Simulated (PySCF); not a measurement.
# C₃H₉NOSi₂: what the fields show

Input file:

```
{"job": {"kind": "nmr", "xc": "PBE0", "basis": "pcSseg-1"}, "charge": 0, "multiplicity": 1}
O      0.571260    -2.463047    -0.093901
C      1.481951    -1.660427    -0.234226
N      1.306332    -0.349530    -0.209234
C      0.003567     0.200852     0.008869
Si    -1.382375    -1.115602    -0.065870
C     -0.221238     1.542862    -0.699909
Si    -0.101584     1.717959     1.165142
H      2.520295    -1.989151    -0.388469
H      2.082128     0.281919    -0.345371
H     -1.507204    -1.869082     1.172710
H     -2.564004    -0.209153    -0.054503
H     -1.480167    -1.782891    -1.358122
H      0.583797     1.876904    -1.344267
H     -1.180156     1.647936    -1.186011
H     -1.291405     1.966900     1.948539
H      1.171205     2.212495     1.673212
```

Command:

```sh
OMP_NUM_THREADS=1 python probes_run.py task.json out
```

Geometry: GFN2-xTB.

Theory: PBE0/pcSseg-1, SCF density, gas phase, non-relativistic (PySCF).

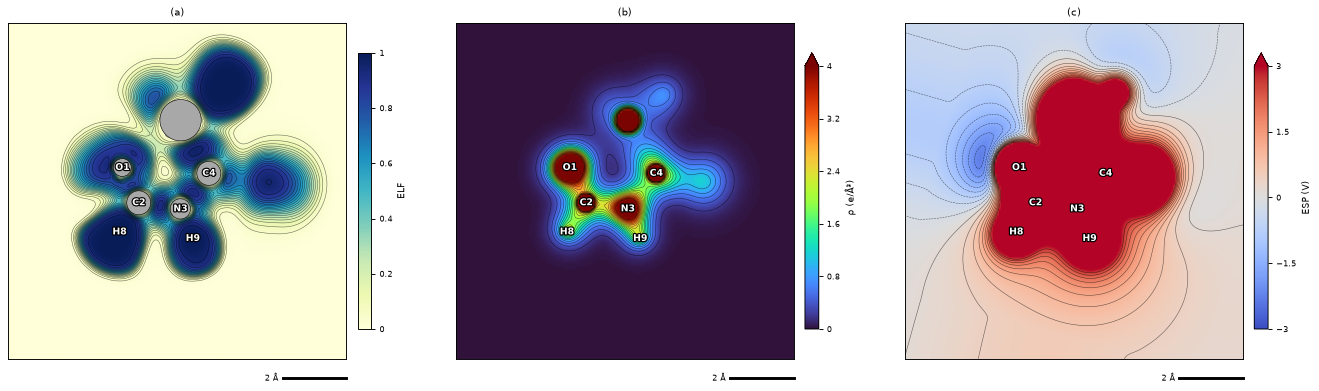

Figure 1. (a) electron localisation function; (b) total electron density; (c) electrostatic potential on the plane of atoms O1, C2 and H8. Grey discs cover the atomic cores in the ELF map.

### Describe what can be read from this map.

- The section cuts through O, C, N and H sites.
- C–O (1.22 Å): ρ at the midpoint is about 3.2 e/Å³; the ELF peaks at about 0.85 between the atoms (a short, multiple covalent bond).
- C–N (1.32 Å): ρ at the midpoint is about 2.5 e/Å³; the ELF peaks at about 0.90 between the atoms; a covalent bond.
- N–H (1.01 Å): the density is about 2.9 e/Å³ at the midpoint; the ELF climbs to about 1 towards the hydrogen, as it does in any bond to H; a covalent bond by its length.
- C–N (1.43 Å): ρ at the midpoint is about 2 e/Å³; the ELF peaks at about 0.95 between the atoms: a shared electron pair.
- C–H (1.10 Å): the density is about 2 e/Å³ at the midpoint; the ELF climbs to about 1 towards the hydrogen; a covalent bond by its length.
- The ELF also peaks beside O1, away from the bonds: lone-pair regions.
- In this plane, outside the dense part of the molecule, the potential is most negative (−2.3 V) near O1.

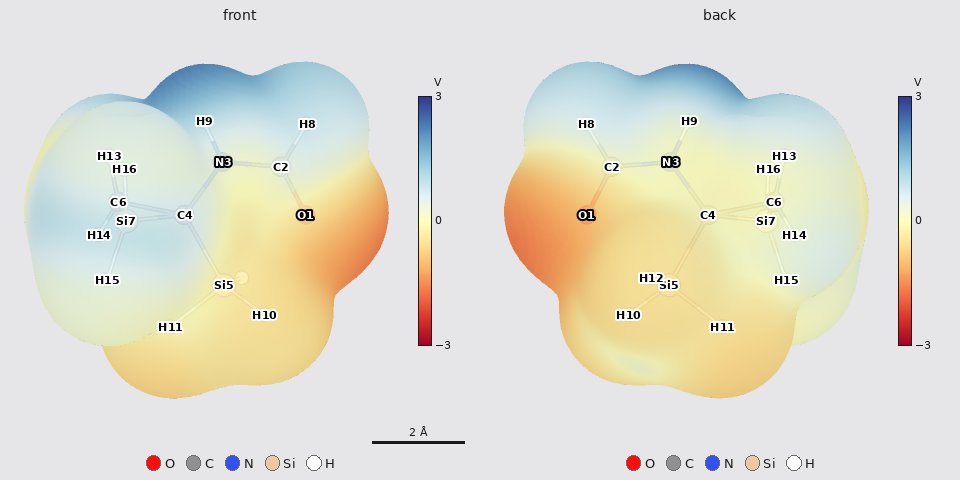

Figure 2. The electrostatic potential painted on the density surface at 0.001 e/bohr³, seen from the front and from behind; the colour scale runs from red (negative) to blue (positive).

### Where is the surface potential most negative and most positive?

The most negative region (about −1.6 V, or −37 kcal/mol for a unit charge) lies over O1, the most positive (about +2.1 V, or +48 kcal/mol for a unit charge) over H9. O1 is a likely acceptor of a hydrogen bond.

### How polar is the molecule by this calculation?

Its dipole moment is 4.49 D.

Timing: the PBE0/pcSseg-1 NMR shielding run behind this (16 atoms in its input) needed 60 s of wall time on one thread of Arm Neoverse N1, with a peak memory of 0.82 GiB. The host was shared with other jobs, which can slow a run.
